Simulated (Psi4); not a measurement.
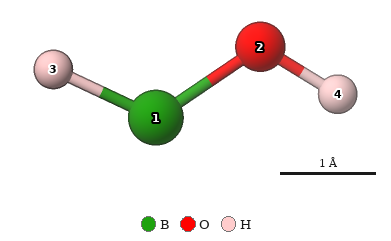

Figure 1. The structure (ball-and-stick view, seen on its broad side; atoms are numbered from 1 in the order of the input). Bond lengths as drawn: B–H 1.20 Å, B–O 1.33 Å and H–O 0.96 Å.

## Run report: BH$_{2}$O, single-point calculation (part 1 of 2)

System: BH$_{2}$O, multiplicity 4, SMILES [BH]O.
Method: CCSD/cc-pVTZ, UHF (Psi4 1.11).

The geometry is that of the parent species in another charge or spin state. The geometry comes from this level: PBE0-D4/def2-TZVP.

**Input file (run.py)**
```python
import numpy as np
from ase.calculators.psi4 import Psi4
from ase.io import read

a = read('bh2o.xyz')
calc = Psi4(atoms=a, method='ccsd', basis='cc-pVTZ', memory='1600MB', num_threads=1, charge=0, multiplicity=4, label='psi4-calc', reference='uhf')
calc.psi4.set_options({'puream': True, 'e_convergence': 1e-09, 'd_convergence': 1e-08, 'scf_type': 'pk', 'num_frozen_docc': 2, 'maxiter': 200})
a.calc = calc

print(f'energy: {a.get_potential_energy():.6f} eV')
```

**File bh2o.xyz**
```
4
BH2O
B     -0.006100    -0.485500     0.388300
O      0.119700     0.544500    -0.448600
H     -1.064200    -1.032400     0.540300
H      1.006100     0.913200    -0.500300
```

Run as:
```bash
python run.py
```

**Log**
```
=> Loading Basis Set <=

    Name: CC-PVTZ
    Role: ORBITAL
    Keyword: BASIS

         ---------------------------------------------------------
                                   SCF
                              UHF Reference
                        1 Threads,   1525 MiB Core
         ---------------------------------------------------------

  ==> Geometry <==

    Molecular point group: c1
    Full point group: C1

    Geometry (in Angstrom), charge = 0, multiplicity = 4:

       Center              X                  Y                   Z               Mass
    ------------   -----------------  -----------------  -----------------  -----------------
         B           -0.067743276837    -0.597288250923     0.486856348510    11.009305360000
         O            0.058056723163     0.432711749077    -0.350043651490    15.994914619570
         H           -1.125843276837    -1.144188250923     0.638856348510     1.007825032230
         H            0.944456723163     0.801411749077    -0.401743651490     1.007825032230

  Running in c1 symmetry.

  Rotational constants: A =     11.74720  B =      1.13303  C =      1.03336 [cm^-1]
  Rotational constants: A = 352172.12257  B =  33967.32469  C =  30979.33908 [MHz]
  Nuclear repulsion =   25.941696431051930

  Charge       = 0
  Multiplicity = 4
  Electrons    = 15
  Nalpha       = 9
  Nbeta        = 6

  ==> Algorithm <==

  SCF Algorithm Type is PK.
  DIIS enabled.
  MOM disabled.
  Fractional occupation disabled.
  Guess Type is SAD.
  Energy threshold   = 1.00e-09
  Density threshold  = 1.00e-08
  Integral threshold = 1.00e-12

  ==> Primary Basis <==

  Basis Set: CC-PVTZ
    Blend: CC-PVTZ
    Number of shells: 32
    Number of basis functions: 88
    Number of Cartesian functions: 100
    Spherical Harmonics?: true
    Max angular momentum: 3

  ==> Integral Setup <==

  Using in-core PK algorithm.
   Calculation information:
      Number of atoms:                   4
      Number of AO shells:              32
      Number of primitives:             68
      Number of atomic orbitals:       100
      Number of basis functions:        88

      Integral cutoff                 1.00e-12
      Number of threads:                 1

  Performing in-core PK
  Using 15338972 doubles for integral storage.
  We computed 139488 shell quartets total.
  Whereas there are 139656 unique shell quartets.

  ==> DiskJK: Disk-Based J/K Matrices <==

    J tasked:                  Yes
    K tasked:                  Yes
    wK tasked:                  No
    Memory [MiB]:             1144
    Schwarz Cutoff:          1E-12

  Minimum eigenvalue in the overlap matrix is 1.3889511546E-03.
  Reciprocal condition number of the overlap matrix is 2.6135481455E-04.
    Using symmetric orthogonalization.

  ==> Pre-Iterations <==

  SCF Guess: Superposition of Atomic Densities via on-the-fly atomic UHF (no occupation information).

   -------------------------
    Irrep   Nso     Nmo
   -------------------------
     A         88      88
   -------------------------
    Total      88      88
   -------------------------

  ==> Iterations <==

                        Total Energy        Delta E     RMS |[F,P]|

   @UHF iter SAD:   -99.87373130974734   -9.98737e+01   0.00000e+00
   @UHF iter   1:  -100.37039760192513   -4.96666e-01   4.99079e-03 ADIIS/DIIS
   @UHF iter   2:  -100.43918126832857   -6.87837e-02   3.07099e-03 ADIIS/DIIS
   @UHF iter   3:  -100.46607419992991   -2.68929e-02   6.00276e-04 ADIIS/DIIS
   @UHF iter   4:  -100.46971142729134   -3.63723e-03   1.80182e-04 ADIIS/DIIS
   @UHF iter   5:  -100.47026064462568   -5.49217e-04   7.88796e-05 DIIS
   @UHF iter   6:  -100.47036953690426   -1.08892e-04   2.83866e-05 DIIS
   @UHF iter   7:  -100.47038120383938   -1.16669e-05   7.61309e-06 DIIS
   @UHF iter   8:  -100.47038184835381   -6.44514e-07   2.38215e-06 DIIS
   @UHF iter   9:  -100.47038192119432   -7.28405e-08   9.27938e-07 DIIS
   @UHF iter  10:  -100.47038193323108   -1.20368e-08   2.92269e-07 DIIS
   @UHF iter  11:  -100.47038193440765   -1.17657e-09   8.17175e-08 DIIS
   @UHF iter  12:  -100.47038193449322   -8.55636e-11   2.86997e-08 DIIS
   @UHF iter  13:  -100.47038193450382   -1.06013e-11   9.10051e-09 DIIS
  Energy and wave function converged.

  ==> Post-Iterations <==

   @Spin Contamination Metric:   4.606080938E-03
   @S^2 Expected:                3.750000000E+00
   @S^2 Observed:                3.754606081E+00
   @S   Expected:                1.500000000E+00
   @S   Observed:                1.500000000E+00

    Orbital Energies [Eh]
    ---------------------

    Alpha Occupied:

       1A    -20.563036     2A     -7.656646     3A     -1.376405
       4A     -0.876350     5A     -0.714854     6A     -0.615405
       7A     -0.583382     8A     -0.369236     9A     -0.259314

    Alpha Virtual:

      10A      0.152174    11A      0.184924    12A      0.217458
      13A      0.240704    14A      0.277688    15A      0.314984
      16A      0.471515    17A      0.475007    18A      0.500478
      19A      0.532492    20A      0.621981    21A      0.639233
      22A      0.729131    23A      0.766905    24A      0.836553
      25A      0.907756    26A      0.913204    27A      1.036997
      28A      1.061780    29A      1.106820    30A      1.195362
      31A      1.330566    32A      1.398626    33A      1.515267
      34A      1.517279    35A      1.622470    36A      1.644458
      37A      1.785787    38A      1.832693    39A      1.879193
      40A      1.953762    41A      1.979949    42A      2.023700
      43A      2.067430    44A      2.095213    45A      2.129908
      46A      2.271513    47A      2.313231    48A      2.370450
      49A      2.378669    50A      2.652336    51A      2.750128
      52A      2.790729    53A      2.837055    54A      3.072248
      55A      3.222663    56A      3.556493    57A      3.605745
      58A      3.622375    59A      3.682459    60A      3.854967
      61A      3.995890    62A      4.036633    63A      4.156745
      64A      4.166413    65A      4.262705    66A      4.330514
      67A      4.422023    68A      4.498476    69A      4.636856
      70A      4.709525    71A      4.820729    72A      5.032140
      73A      5.094482    74A      5.490589    75A      5.850725
      76A      5.952149    77A      6.119862    78A      6.239947
      79A      6.967414    80A      6.972081    81A      7.063251
      82A      7.120850    83A      7.198715    84A      7.274675
      85A      7.520224    86A      7.845162    87A      8.175351
      88A     12.142288

    Beta Occupied:

       1A    -20.552547     2A     -7.613073     3A     -1.345306
       4A     -0.729848     5A     -0.568942     6A     -0.512834

    Beta Virtual:

       7A     -0.104420     8A      0.128563     9A      0.167241
      10A      0.169437    11A      0.239285    12A      0.265525
      13A      0.284515    14A      0.409570    15A      0.424854
      16A      0.538778    17A      0.566602    18A      0.583343
      19A      0.630224    20A      0.666179    21A      0.715247
      22A      0.755638    23A      0.810102    24A      0.858734
      25A      0.942597    26A      0.946344    27A      1.074424
      28A      1.097802    29A      1.156682    30A      1.242330
      31A      1.393892    32A      1.436379    33A      1.535938
      34A      1.604090    35A      1.696640    36A      1.706016
      37A      1.818474    38A      1.880337    39A      1.935141
      40A      2.005408    41A      2.077760    42A      2.080172
      43A      2.152761    44A      2.176852    45A      2.198886
      46A      2.323655    47A      2.367504    48A      2.409591
      49A      2.410365    50A      2.691154    51A      2.799804
      52A      2.824651    53A      2.869169    54A      3.116243
      55A      3.277926    56A      3.564436    57A      3.633548
      58A      3.658682    59A      3.728791    60A      3.890000
      61A      4.047106    62A      4.095419    63A      4.165219
      64A      4.178656    65A      4.297738    66A      4.361623
      67A      4.472144    68A      4.548295    69A      4.654729
      70A      4.746710    71A      4.861798    72A      5.055089
      73A      5.112162    74A      5.502716    75A      5.861307
      76A      5.963866    77A      6.131704    78A      6.250389
      79A      6.984907    80A      6.985801    81A      7.072744
      82A      7.127720    83A      7.213368    84A      7.291614
      85A      7.530975    86A      7.855880    87A      8.203240
      88A     12.153034

    Final Occupation by Irrep:
              A
    DOCC [     6 ]
    SOCC [     3 ]
    NA   [     9 ]
    NB   [     6 ]

  @UHF Final Energy:  -100.47038193450382

   => Energetics <=

    Nuclear Repulsion Energy =             25.9416964310519305
    One-Electron Energy =                -188.4869783818167548
    Two-Electron Energy =                  62.0749000162610187
    Total Energy =                       -100.4703819345038198

  UHF NO Occupations:
  HONO-2 :    7  A 1.0000000
  HONO-1 :    8  A 1.0000000
  HONO-0 :    9  A 1.0000000
  LUNO+0 :   10  A 0.0013620
  LUNO+1 :   11  A 0.0005841
  LUNO+2 :   12  A 0.0003078
  LUNO+3 :   13  A 0.0000493

Computation Completed

Properties will be evaluated at   0.000000,   0.000000,   0.000000 [a0]

Properties computed using the SCF density matrix

 Multipole Moments:

 ------------------------------------------------------------------------------------
     Multipole            Electronic (a.u.)      Nuclear  (a.u.)        Total (a.u.)
 ------------------------------------------------------------------------------------

 L = 1.  Multiply by 2.5417464519 to convert [e a0] to [Debye]
 Dipole X            :         -0.1337375           -0.1051617           -0.2388992
 Dipole Y            :         -0.4091164            0.2503438           -0.1587726
 Dipole Z            :          0.3077694           -0.2436892            0.0640802
 Magnitude           :                                                    0.2939181

 ------------------------------------------------------------------------------------

	total time  =          1 seconds =       0.02 minutes
 MINTS: Wrapper to libmints.

   Calculation information:
      Number of threads:                 1
      Number of atoms:                   4
      Number of AO shells:              32
      Number of SO shells:              32
      Number of primitives:             68
      Number of atomic orbitals:       100
      Number of basis functions:        88

      Number of irreps:                  1
      Integral cutoff                 1.00e-12
      Number of functions per irrep: [  88 ]

 OEINTS: Overlap, kinetic, potential, dipole, and quadrupole integrals
         stored in file 35.

      Computing two-electron integrals...done
      Computed 7455264 non-zero two-electron integrals.
        Stored in file 33.

	Wfn Parameters:
	--------------------
	Wavefunction         = CCSD
	Number of irreps     = 1
	Number of MOs        = 88
	Number of active MOs = 86
	AO-Basis             = NONE
	Semicanonical        = false
	Reference            = UHF
	Print Level          = 1
```

The Psi4 run behind this (4 atoms in its input) took 43 s (wall time) on one thread of Intel Xeon Platinum 8375C (Ice Lake). The host was shared, so the time is rough.
